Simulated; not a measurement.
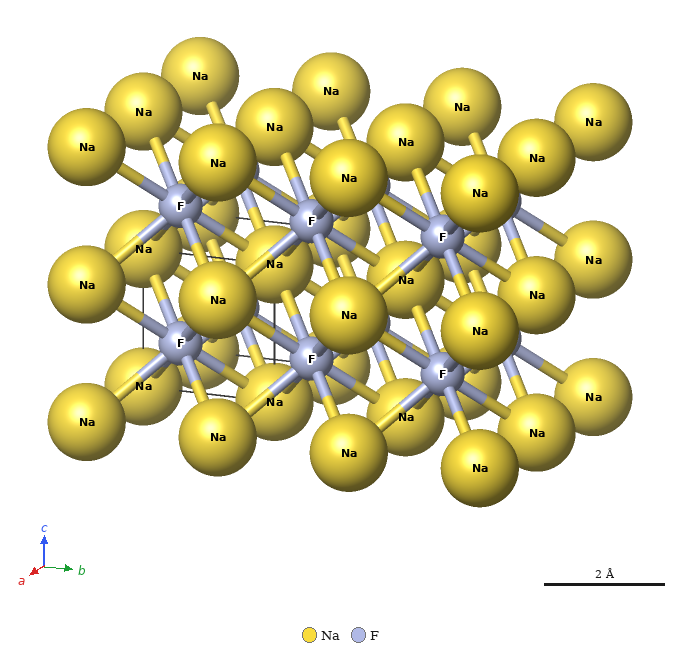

*The starting structure (ball-and-stick view of the cell of the calculation, repeated 2 × 3 × 2, seen slightly off an axis).*

Near neighbours in the crystal (not all of them lie inside the picture): Na has 8 F at 2.06 Å; F has 8 Na at 2.06 Å.

**Geometry relaxation, with input and output: NaF**

The run: geometry relaxation of NaF (2 atoms in the cell). Method and program: DFT r2SCAN, scalar-relativistic, plane waves, PAW, no spin polarisation.

The structure was built on a prototype by a generator; it need not be a known phase.

## The input
```yaml
crystal:
  lattice:
    - [2.380619322, 0.0, 0.0]
    - [0.0, 2.380619322, 0.0]
    - [0.0, 0.0, 2.380619322]
  atoms:
    - { symbol: Na, position: [0.0, 0.0, 0.0] }
    - { symbol: F, position: [0.5, 0.5, 0.5] }
basis:
  ecutwfc: 500
kpoints:
  mp_grid: { grid: [8, 8, 8] }
hamiltonian:
  xc: r2scan
scf:
  occupations: { method: gaussian, width: 0.1 }
output:
  forces: true
  stress: true
  eigenvalues: true
relax:
  adjacent_minimum: "off"
  f_tol: 0.05
  max_steps: 60
  cell: { stress_tol: 0.88, p_target: 88.0 }
```

Machine: 1 thread of Intel Xeon (Sapphire Rapids), 32 GiB of memory available, shared host.

Command:
```bash
dft run input.yaml --threads 1 --pin off --max-ram 2560MiB --backend cpu --events-out ev --progress --plain --runs-dir out
```

## What the program printed
```
Engine: dft, x86_64-unknown-linux-gnu
Pseudopotentials: kind: paw
Pseudopotential: Na, paw, valence charge 9, recommended cutoff 500 eV (meta_gga), Na.paw
Pseudopotential: F, paw, valence charge 7, recommended cutoff 500 eV (meta_gga), F.paw
Functional definition: r2SCAN
  parameter k0 = 0.174
  parameter k1 = 0.065
  parameter a1 = 4.9479
  exchange = r2scan_x(k0 = k0, k1 = k1, a1 = a1)
  correlation = r2scan_c
Crystal: 2 atoms, lattice volume = 13.492 Å³
Basis set: ecut = 500 eV, 341 PW (Γ), exchange–correlation on 72×72×72 points (64 copies of the dense FFT grid, shifted against one another)
Bands: 12, of which v1, the nominal top of the filled ones, is band 8 counted from 1 (7 counted from 0)
Symmetry: 48 space group operations
Space group: Pm-3m (ITA 221), of the structure as read, at distance tolerance 2.4e-5 Å
k-points: 35 of 512
Non-local potential: Na, projectors of the file, l = 0: 3, l = 1: 2, l = 2: 1
Non-local potential: F, projectors of the file, l = 0: 2, l = 1: 2, l = 2: 1
PAW form: soft (Blöchl's): semilocal exchange-correlation on the pseudo side does not see the compensation charge
PAW frozen core: Na, regenerated for the run's functional (the file was generated under x = pbe(κ = 0.804, μ = 0.2195149727645171), c = pbe(β = 0.06672455060314922))
PAW frozen core: F, regenerated for the run's functional (the file was generated under x = pbe(κ = 0.804, μ = 0.2195149727645171), c = pbe(β = 0.06672455060314922))
PAW one-centre angular grid: Na, 302 points (default); XC on 339 of its mesh's 2595 points in the sphere
PAW one-centre angular grid: F, 302 points (default); XC on 160 Gauss nodes
Initial density: superposition of atomic densities (neutral atoms: chi_scale 0, normalization atom), corrected by the library's trained network
Initial wavefunctions: pseudopotential atomic-orbital guess
Functional: x = r2scan, c = r2scan; τ floored in thin density (d = 2e-4 eV/Å³)
SCF iter   1: F=—  HF=-2299.579071 eV  |F-HF|=—  |Δ(HF+E_count)|=         —  Δρ=1.38e-2  dr2=1.52e-2  dr2_τ=6.05e-2  ethr=1.77e-3  ⟨swp⟩=5.1  Hψ=2441  notcnv=0
preconditioner: auto → none  [insulator: Δε(μ)=11.735 eV  Ē_g=34.457 eV  σ=0.100 eV  W_gap=1.00  n_scr=6 (ndim 8)  ℏωp=37.8 eV  f_vac=0.000  D(μ)=0.00/eV (n_scr^D=0)  ε∞_Penn≈2.2]
SCF iter   2: F=—  HF=-2299.635114 eV  |F-HF|=—  |Δ(HF+E_count)|=   5.60e-2  Δρ=4.98e-3  dr2=1.72e-3  dr2_τ=3.91e-4  ethr=9.47e-5  ⟨swp⟩=2.0  Hψ=1062  notcnv=0
SCF iter   3: F=—  HF=-2299.635141 eV  |F-HF|=—  |Δ(HF+E_count)|=   2.74e-5  Δρ=1.75e-3  dr2=1.43e-4  dr2_τ=6.54e-5  ethr=1.07e-5  ⟨swp⟩=2.1  Hψ=540  notcnv=0
SCF iter   4: F=—  HF=-2299.635298 eV  |F-HF|=—  |Δ(HF+E_count)|=   1.57e-4  Δρ=5.48e-4  dr2=1.40e-5  dr2_τ=4.63e-6  ethr=8.92e-7  ⟨swp⟩=2.0  Hψ=665  notcnv=0
SCF iter   5: F=—  HF=-2299.635316 eV  |F-HF|=—  |Δ(HF+E_count)|=   1.78e-5  Δρ=3.10e-5  dr2=3.72e-8  dr2_τ=1.50e-8  ethr=8.74e-8  ⟨swp⟩=2.6  Hψ=631  notcnv=0
SCF iter   6: F=-2299.635316 eV  HF=-2299.635316 eV  |F-HF|=7.14e-10  |Δ(HF+E_count)|=  1.07e-10  Δρ=3.59e-6  dr2=6.76e-10  dr2_τ=1.15e-10  ethr=2.32e-10  ⟨swp⟩=2.0  Hψ=1391  notcnv=0
SCF 1 converged in 6 iterations: F = -2299.635316 eV  dr2 = 6.76e-10
  greatest PAW one-centre occupation: 1.000 electrons in one spin orbital (limit 2), on the Na atom at site 0 (counted from 0), in its partial waves of l = 0
relax step   1: F+E_penalty+E_count = -2299.63531623 eV  Δ(F+E_penalty+E_count) = +0.000e0 eV  max|allowed force component| = 1.578e-30 eV/Å  Δτ_max = 0.0000 Å  P = +87.971 GPa  Ω = 13.492 Å³  (6 SCF iters, dr2 threshold 1.00e-7 eV, accepted)
Initial density: handed on by an earlier stage of this run
Initial wavefunctions: pseudopotential atomic-orbital guess (no wavefunctions were taken with the density)
iter 1 solved again at ethr=6.95e-8 eV; its pass at ethr=3.10e-3 eV (dr2=1.11e-5 eV) is discarded
SCF iter   1: F=—  HF=-2299.635320 eV  |F-HF|=—  |Δ(HF+E_count)|=         —  Δρ=3.14e-6  dr2=5.28e-10  dr2_τ=1.34e-10  ethr=6.95e-8  ⟨swp⟩=2.4  Hψ=3466  notcnv=0
eigensolver tolerance schedule: the retry pair's looser diagonalisation over-reported the residual by 21053.11 of it (diagonalisation noise at 0.89 of the residual, at the tolerance the schedule requests for it); recorded, not acted on — ethr = c·dr2/N_el stays at c = 1.0e-1
preconditioner: auto → none  [insulator: Δε(μ)=11.869 eV  Ē_g=34.280 eV  σ=0.100 eV  W_gap=1.00  n_scr=6 (ndim 8)  ℏωp=37.8 eV  f_vac=0.000  D(μ)=0.00/eV (n_scr^D=0)  ε∞_Penn≈2.2]
SCF iter   2: F=—  HF=-2299.635316 eV  |F-HF|=—  |Δ(HF+E_count)|=   3.77e-6  Δρ=1.34e-6  dr2=8.13e-11  dr2_τ=7.67e-12  ethr=3.30e-12  ⟨swp⟩=5.6  Hψ=1884  notcnv=0
SCF iter   3: F=-2299.635316 eV  HF=-2299.635316 eV  |F-HF|=5.46e-12  |Δ(HF+E_count)|=  3.14e-11  Δρ=3.33e-7  dr2=5.20e-12  dr2_τ=1.23e-12  ethr=1.00e-12  ⟨swp⟩=1.9  Hψ=1277  notcnv=0
SCF 2 converged in 3 iterations: F = -2299.635316 eV  dr2 = 5.20e-12
relax step   2: F+E_penalty+E_count = -2299.63531623 eV  Δ(F+E_penalty+E_count) = -3.147e-10 eV  max|allowed force component| = 1.777e-29 eV/Å  Δτ_max = 0.0000 Å  P = +87.971 GPa  Ω = 13.492 Å³  stress off target by 2.89e-2 GPa  SCF on the basis re-selected at this cell (its energy is not comparable with the rows above)  (3 SCF iters)
basis re-selected at this cell: Δ(F+E_penalty+E_count) = -3.147e-10 eV, ΔP = -0.000 GPa vs the last step (what re-selecting the basis moved, of the pressure what is left beyond the Pulay correction that the steps carried, after the strain that the cell walked since its last selection, with what the two solves' SCF thresholds leave and, on support functions, any second-order correction that the steps lacked; it is no measure of the basis error at this ecutwfc). This SCF's stress stands 2.89e-2 GPa from its target on what of the cell is left free (relax.cell.stress_tol is 8.80e-1 GPa) and its largest allowed force component is 1.78e-29 eV/Å (relax.f_tol is 5.00e-2 eV/Å): within both
SCF converged after 3 iterations
Free energy (F): -2299.635316 eV
Harris-Foulkes:  -2299.635316 eV  (|F-HF|=5.46e-12)
Internal energy: -2299.635316 eV  (E = F + TS)
E sigma→0 (E₀):  -2299.635316 eV
Fermi energy:    14.267841 eV
--- Per-component energies (eV) ---
  E_band       = -144.940028
  E_kinetic    = 340.832926
  E_local      = -1246.333196  (includes V_loc(G=0)·N_el)
  E_nonlocal   = 191.126497
  E_hartree    = 427.886248
  E_xc         = -120.092287
  E_vxc        = -176.099768  (∫ρ·V_xc dr)
  E_paw        = -471.879762  (= ΣΔE_a)
  E_vpaw       = -122.934638  (= ΣTr[D̂ρ^β])
  E_aug_tail   = 0.000963  (compensation charges beyond the density's cutoff)
  E_vtau       = 12.694618  (kinetic-family band-sum trace: ∫τ·v_τ [+ j·A + Jᵃ·Aᵃ] dr)
  E_ewald      = -1421.119046
  E_core_change = -0.057659  (= ΣΔE_core)
  E_smearing   = -0.000000  (= −TS)
  E_closure    = -0.000000  (closes the sum)
  Σ components = -2299.635316   (vs F -2299.635316, Δ=0.00e0)
--- Forces (eV/Å), atoms counted from 1 ---
  atom   1  Na    -0.00000000     0.00000000    -0.00000000
  atom   2  F      0.00000000    -0.00000000    -0.00000000
  max |Σ_I F_I| component: 3.39e-29 eV/Å
--- Stress (GPa, compression-positive) ---
       87.971073       0.000000       0.000000
        0.000000      87.971073       0.000000
       -0.000000       0.000000      87.971073
  P = ⅓ Tr σ = 87.9711 GPa (879.711 kbar)
--- Band table (eV; the first three rows and the last of 35) ---
  k-point 0: bands = ["-41.7811", "-14.5853", "-11.7356", "-11.7356", "-11.7356", "7.7830", "7.7830", "7.7830", "20.2017", "27.1792", "27.1792", "43.3553"]
  k-point 1: bands = ["-41.7581", "-14.7140", "-11.7160", "-11.7160", "-11.5990", "7.0539", "7.7966", "7.7966", "20.8587", "27.5964", "27.6282", "42.9850"]
  k-point 2: bands = ["-41.7021", "-15.0161", "-11.6684", "-11.6684", "-11.2555", "5.5023", "7.8297", "7.8297", "22.4041", "28.2814", "28.8460", "41.9468"]
  k-point 34: bands = ["-41.3694", "-12.4448", "-12.3189", "-12.3189", "-12.3189", "4.9371", "4.9371", "4.9371", "28.1596", "28.1596", "28.1596", "35.6828"]
--- Relaxed structure (1 steps of the walk, 1 accepted, 1 SCFs on fresh bases) ---
  F+E_penalty+E_count = -2299.63531623 eV   max|allowed force component| = 1.777e-29 eV/Å   (the final SCF, on the basis selected at the relaxed cell)
  cell:  # Å, volume = 13.4918 Å³
    - [2.380619322, 0.0, 0.0]
    - [0.0, 2.380619322, 0.0]
    - [0.0, 0.0, 2.380619322]
  atoms:
    - { symbol: Na, position: [0.0, 0.0, 0.0] }
    - { symbol: F, position: [0.5, 0.5, 0.5] }
```

## Trajectory as extended XYZ (Å, eV, eV/Å), 2 frames, from step=1 to step=2
```
2
Lattice="2.3806 0.0000 0.0000 0.0000 2.3806 0.0000 0.0000 0.0000 2.3806" Properties=species:S:1:pos:R:3:forces:R:3 step=1 energy=-2299.63532 pressure_GPa=87.97
Na    0.0000    0.0000    0.0000    0.0000   0.0000   0.0000
F     1.1903    1.1903    1.1903    0.0000   0.0000   0.0000
2
Lattice="2.3806 0.0000 0.0000 0.0000 2.3806 0.0000 0.0000 0.0000 2.3806" Properties=species:S:1:pos:R:3:forces:R:3 step=2 energy=-2299.63532 pressure_GPa=87.97
Na    0.0000    0.0000    0.0000    0.0000   0.0000   0.0000
F     1.1903    1.1903    1.1903    0.0000   0.0000   0.0000
```

## Key numbers

```csv
quantity,value
outcome,converged
space group (tolerance 0.01 Å),Pm-3m (221)
electrons treated,16
free energy,−2299.6353 eV
Fermi energy,14.268 eV
gap on the k-point mesh,11.87 eV
pressure,87.97 GPa
final volume,13.49 Å³
largest force (length of the vector) at the end,under 0.001 eV/Å
final cell,"a = 2.381 Å, b = 2.381 Å, c = 2.381 Å, α = 90.00°, β = 90.00°, γ = 90.00°"
wall time,1.8 s
peak memory,0.34 GiB
```

The cell was relaxed to the target pressure of the input; what is minimised is then the enthalpy E + pV.
